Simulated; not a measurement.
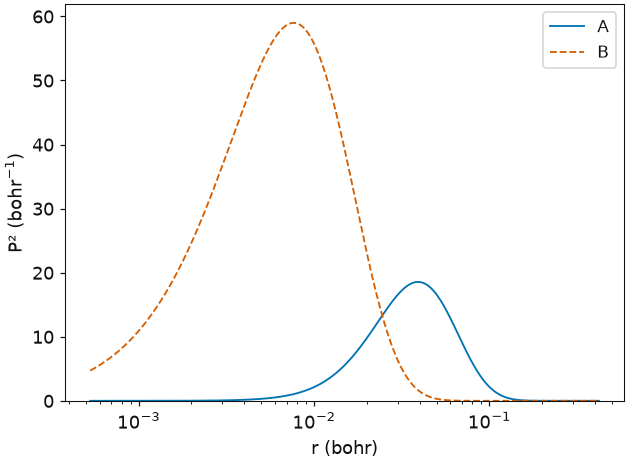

Am with charge +83.875; electrons: [Ne] 3s1.125. Computed with the in-house radial solver: scalar-relativistic Kohn-Sham, PBE, spin-unpolarised, spherical densities, finite nucleus.

The plot shows the radial probability densities P² of 1s and 2p.

Which curve belongs to which orbital?

Answer. A is 2p; B is 1s. 1s: outer maximum at 0.00766 bohr, ⟨r⟩ = 0.0130 bohr, 0 nodes, eigenvalue −134.1 keV; 2p: outer maximum at 0.0392 bohr, ⟨r⟩ = 0.0505 bohr, 0 nodes, eigenvalue −27.82 keV.

Cost: the run behind this needed 0.05 s (wall time) on one thread (processor not recorded).
